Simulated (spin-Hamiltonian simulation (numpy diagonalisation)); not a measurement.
# Energy levels of trapped hydrogen in a magnetic field

Levels of a spin Hamiltonian for a trapped hydrogen atom with the field along z. Spin S = 1/2; g = 2.0021; A(¹H) = 1381 MHz.

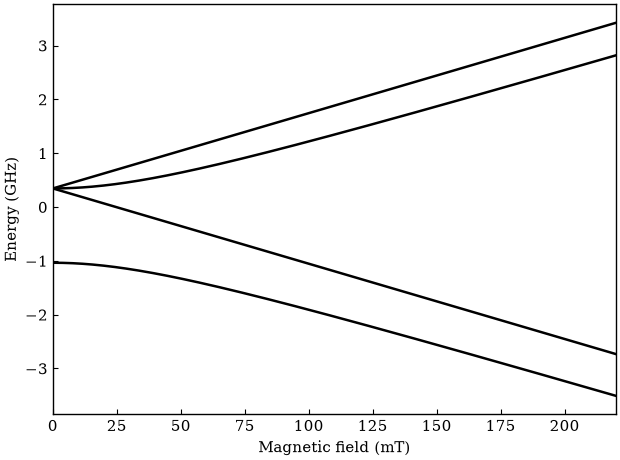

The diagram has 4 levels: 2S + 1 = 2 for the electron spin times 2I + 1 = 2 for the ¹H nucleus. At zero field they fall into two groups, 1380 MHz apart. The splitting comes from the hyperfine coupling alone. Towards strong fields the slopes approach ±g μ_B/2h = ±14.0 GHz/T.

Unless a measurement is named, the values are calculated.
